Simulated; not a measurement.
# The potential across honeycomb BAs monolayer

Honeycomb BAs monolayer between vacuum on both sides (PBE-D3(BJ), 18 × 18 k-points in the plane). The curve is the electrostatic potential energy of an electron, averaged over planes parallel to the surface; zero is the valence edge.

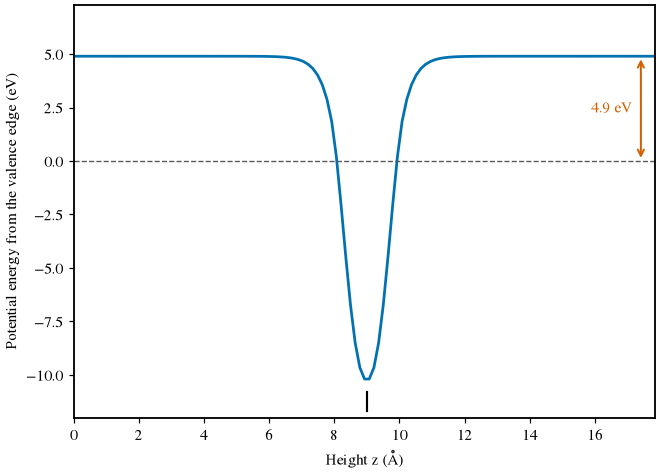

Away from the layers the potential is flat, and its height above the valence edge is the ionisation energy: 4.9 eV on both faces. The ticks at the foot mark the one atomic layers, 0.0 Å from the first to the last. Near the atoms the curve depends on how their cores are smoothed; only its flat parts count here. PBE puts the valence edge too high as a rule, so measured ionisation energies tend to be larger. Whether such a sheet can be made isn't tested here.

Unless a measurement is named, the values are calculated.

Measured cost: 5.8 s on 2 threads of Arm Neoverse V2, shared host (SCF, bands and DOS, PBE-D3(BJ), BAs, 2 atoms, k-mesh 18×18×1, cutoff 420 eV).
